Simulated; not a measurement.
# A hypothetical structure for CrSeS, part 2 of 2

This structure for CrSeS is made up. Its elements were placed in a known structure type with a cell scaled to their sizes. What cell does the guess relax to, and how far off was it?

DFT, PBE, plane-wave PAW, files of the set soft_1, scalar-relativistic, ferromagnetic start, cell and ions relaxed at zero pressure; PAW set soft_1 (the session's first sound run).

So far: Set-up; Relaxation of the guess. The relaxed cell has a = 3.127, c = 21.682 Å (conventional setting).

### Step 3. Bands of the relaxed cell

A second self-consistent run takes a narrower smearing and the mesh shown in its input; the bands follow along the standard path of the relaxed lattice.

This step: DFT, PBE, plane-wave PAW, files of the set soft_1, scalar-relativistic, no spin, bands and density of states at the relaxed cell; PAW set soft_1.

File input.yaml:

```yaml
crystal:
  lattice:
    - [1.5636241566, 0.9027588277, 7.2271891097]
    - [-1.5636241566, 0.9027588277, 7.2271891097]
    - [0.0, -1.8055176555, 7.2271891097]
  atoms:
    - { symbol: Se, position: [0.7374887747, 0.7374887747, 0.7374887747] }
    - { symbol: Cr, position: [-0.0036726281, -0.0036726281, -0.0036726281] }
    - { symbol: S, position: [0.5972505004, 0.5972505004, 0.5972505004] }
kpoints:
  mp_grid: { grid: [12, 12, 12] }
  band_path:
    path:
      - [[0.0, 0.0, 0.0], [0.5, 0.0, 0.0], [0.5, 0.17706858, -0.17706858]]
      - [[0.82293142, 0.5, 0.17706858], [0.5, 0.5, 0.5], [0.0, 0.0, 0.0], [0.33853429, 0.0, -0.33853429]]
      - [[0.66146571, 0.33853429, 0.0], [0.5, 0.5, 0.0], [0.66146571, 0.66146571, 0.17706858], [0.5, 0.5, 0.5]]
      - [[0.5, 0.0, 0.0], [0.82293142, 0.33853429, 0.33853429]]
    npoints: 8
scf:
  occupations: { method: fermi_dirac, width: 0.03 }
  n_extra_bands: 7
hamiltonian:
  xc: pbe
  pseudopotentials: { kind: paw, paw: { folder: soft_1 } }
output:
  forces: true
  stress: true
  write_bands: true
  dos: { projected: true }
  write_density: true
  write_potential: true
  elf: true
  volumetric_format: npy
```

On the command line:

```
$ dft run input.yaml --threads 4 --pin off --max-ram 8192MiB --backend cpu --events-out ev --progress --plain --runs-dir out
```

Numbers of over 12 decimals in the logs are rounded to 6 here.

The program printed:

```text
[...]
Crystal: 3 atoms, lattice volume = 61.210 Å³
Basis set: ecut = 420 eV, 1189 PW (Γ), FFT grids on a1−a2, a2, −a2+a3, exchange–correlation on 48×100×48 points (8 copies of the dense FFT grid, shifted against one another)
Bands: 25, of which v1, the nominal top of the filled ones, is band 18 counted from 1 (17 counted from 0)
Symmetry: 6 space group operations
[...]
k-points: 189 of 1728 (time reversal used)
[...]
SCF iter   1: F=—  HF=-9753.239511 eV  |F-HF|=—  |Δ(HF+E_count)|=         —  Δρ=9.31e-2  dr2=2.06e1  ethr=3.10e-3  ⟨swp⟩=7.1  Hψ=24268  notcnv=0
[...]
SCF iter  11: F=-9750.619045 eV  HF=-9750.619045 eV  |F-HF|=5.49e-9  |Δ(HF+E_count)|=   2.68e-8  Δρ=3.25e-6  dr2=6.90e-9  ethr=2.78e-10  ⟨swp⟩=18.0  Hψ=39253  notcnv=0
SCF 1 converged in 11 iterations: F = -9750.619045 eV  dr2 = 6.90e-9
[...]
NSCF: frozen V_eff on 76 k-points
SCF converged after 11 iterations
Free energy (F): -9750.619045 eV
[...]
Internal energy: -9750.619045 eV  (E = F + TS)
E sigma→0 (E₀):  -9750.619045 eV
Entropy (-TS):   -0.000000 eV (-0.000 meV/atom)
Fermi energy:    8.433214 eV
[...]
--- Forces (eV/Å), atoms counted from 1 ---
  atom   1  Se     0.00000000     0.00000000    -0.00076959
  atom   2  Cr     0.00000000    -0.00000000     0.00165389
  atom   3  S      0.00000000     0.00000000    -0.00080679
  max |Σ_I F_I| component: 7.75e-5 eV/Å
--- Stress (GPa, compression-positive) ---
       -0.002788       0.000000       0.000000
        0.000000      -0.002788      -0.000000
        0.000000      -0.000000       0.005559
  P = ⅓ Tr σ = -0.0000 GPa (-0.000 kbar)
--- Band table (eV; the first three rows and the last of 189) ---
  k-point 0: bands = [... 14 lower, 6.4200, 7.0685, 7.0685, 7.8501, 10.6651, 10.6651, 11.0964, 11.0964, ... 3 higher]
  k-point 1: bands = [... 14 lower, 6.3037, 6.9655, 7.0763, 7.8623, 10.3991, 10.5596, 10.6525, 10.9886, ... 3 higher]
  k-point 2: bands = [... 14 lower, 6.1231, 6.7688, 6.9751, 7.7804, 9.6983, 10.0838, 10.3479, 10.9899, ... 3 higher]
  k-point 188: bands = [... 14 lower, 6.0214, 7.0701, 7.0701, 8.0992, 10.6710, 10.6710, 11.0889, 11.0889, ... 3 higher]
```

Run time: 16 s. Hardware: 4 threads of Arm Neoverse V1, shared host; peak memory 0.55 GiB; 61 s of CPU time.

This step gave:

```
Fermi energy      : 8.433 eV
gap by band count : 0.7070 eV
pressure          : -5.40e-6 GPa
```

From bands.tsv. Electronic bands along the path, in eV, zero at the valence top; v1 is the highest filled band, c1 the lowest empty one:

```csv
point,v4,v3,v2,v1,c1,c2,c3,c4
Γ,-1.68,-1.03,-1.03,-0.25,2.57,2.57,3.00,3.00
L,-2.60,-1.68,-0.88,-0.80,0.97,1.22,2.93,3.11
B1,-3.57,-3.50,-1.79,-0.15,0.71,1.76,1.88,3.25
jump to B,-3.57,-3.50,-1.79,-0.15,0.71,1.76,1.88,3.25
Z,-2.08,-1.03,-1.03,0.00,2.57,2.57,2.99,2.99
Γ,-1.68,-1.03,-1.03,-0.25,2.57,2.57,3.00,3.00
X,-3.57,-3.51,-1.79,-0.15,0.71,1.76,1.89,3.25
jump to Q,-3.57,-3.51,-1.79,-0.15,0.71,1.76,1.89,3.25
F,-2.60,-1.81,-0.90,-0.77,0.97,1.24,2.80,3.15
P1,-2.60,-1.79,-0.90,-0.78,0.97,1.24,2.81,3.14
Z,-2.08,-1.03,-1.03,0.00,2.57,2.57,2.99,2.99
jump to L,-2.60,-1.68,-0.88,-0.80,0.97,1.22,2.93,3.11
P,-2.60,-1.79,-0.90,-0.78,0.97,1.24,2.81,3.14
```

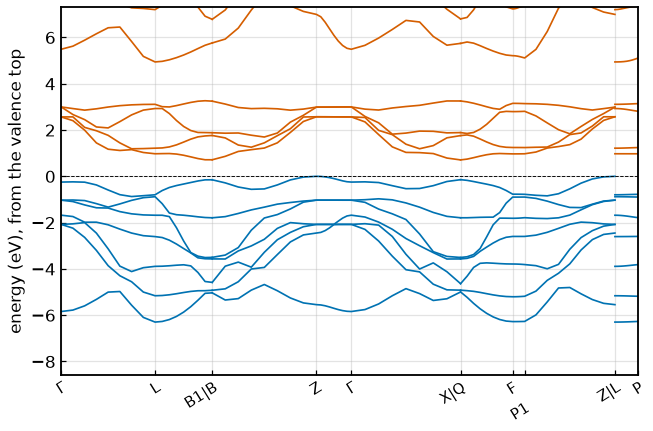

Electronic bands along the path; lines of filled and empty bands in two colours.

States per cell as run, both spins, in windows of 1 eV, from dos.tsv (zero at the valence-band top): Near the top, bands beyond those computed are missing, so counts there can be too low.

| from | to | total |
| --- | --- | --- |
| -8 | -7 | 0.00 |
| -7 | -6 | 0.17 |
| -6 | -5 | 1.64 |
| -5 | -4 | 1.77 |
| -4 | -3 | 2.53 |
| -3 | -2 | 2.52 |
| -2 | -1 | 3.34 |
| -1 | 0 | 2.02 |
| 0 | 1 | 0.45 |
| 1 | 2 | 3.98 |
| 2 | 3 | 2.45 |
| 3 | 4 | 1.11 |
| 4 | 5 | 0.00 |

A further 22.0 states lie below the table's range.

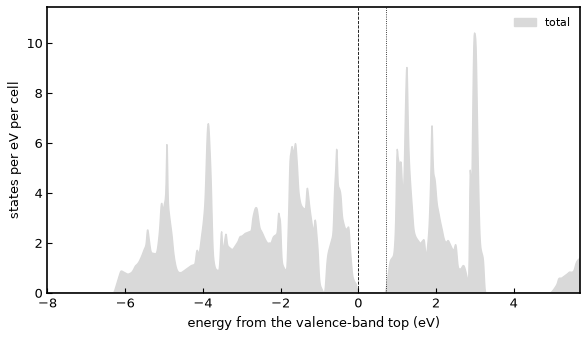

Total density of states, smoothed over about 0.04 eV. The dotted line marks the lowest empty level found on the path.

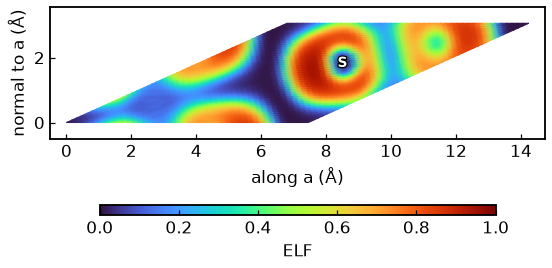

ELF in the ac plane of the cell as run, not the conventional one, at fractional y = 0.597, with atoms of S within 0.2 Å of it. It is the smooth field of the valence electrons, not physical close to the nuclei.

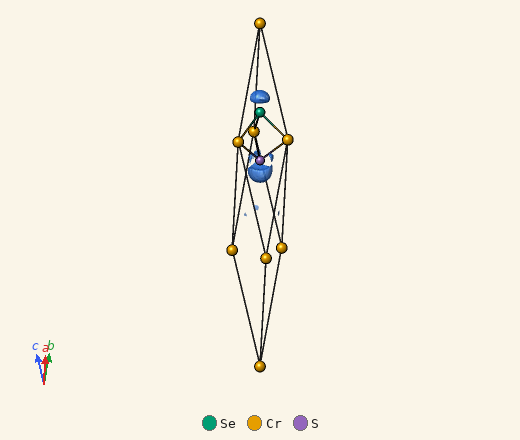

Surface of ELF = 0.85. Drawn on the cell as run, not the conventional one. Bonds to atoms that aren't drawn are left out.

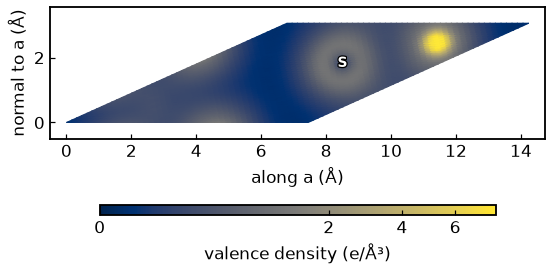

Valence density in the ac plane of the cell as run, not the conventional one, at fractional y = 0.597, with atoms of S within 0.2 Å of it. It is the smooth field of the valence electrons, not physical close to the nuclei. The colour scale is stretched toward low values.

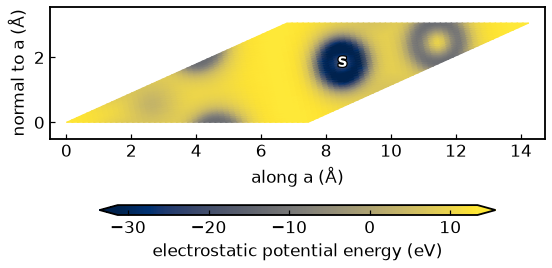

Electrostatic potential energy in the ac plane of the cell as run, not the conventional one, at fractional y = 0.597, with atoms of S within 0.2 Å of it. With pseudopotentials it is smooth inside the atoms' cores, unlike the true potential.

### Step 4. Summary of results

| Item | Value |
| --- | --- |
| space group, relaxed | R3m |
| conventional cell | a = 3.127, b = 3.127, c = 21.682 Å; α = 90.0°, β = 90.0°, γ = 120.0° |
| volume per atom | 20.40 Å³ (guess 20.94) |
| total moment | 0.00 μB in the cell of 3 atoms |

CrSeS relaxes to R3m with a = 3.127, b = 3.127 and c = 21.682 Å. The guessed volume was 3 % too large. The space group R3m was held in the relaxation, so the end point is a stationary structure within it and may be a saddle against distortions or other arrangements. The moments died out from this one start and weren't seeded again at the relaxed cell. It has an indirect Kohn–Sham gap of 0.71 eV, which semilocal functionals understate. On the 12×12×12 mesh with the narrower smearing (relaxed on 9×9×9) the largest force component is 0.002 eV/Å and the largest stress component is 0.006 GPa, within the relaxation's thresholds of 0.015 eV/Å and 0.05 GPa. The cutoff wasn't tested. A vector of the cell changed its length by 10 %, more than the volume shows. No dispersion term is used, so weakly bound directions may come out too long. Nothing here tests whether the compound is stable against decomposition.

[Logs are printed without paths, hosts, clocks, repeated set-up lines and the standing remarks that a program may print on its own settings, such as how far it seeks lower states.]

[Hosts, paths, dates, database ids (printed as entryN), source tags and the programs' standing remarks are cut or masked in the printed files.]
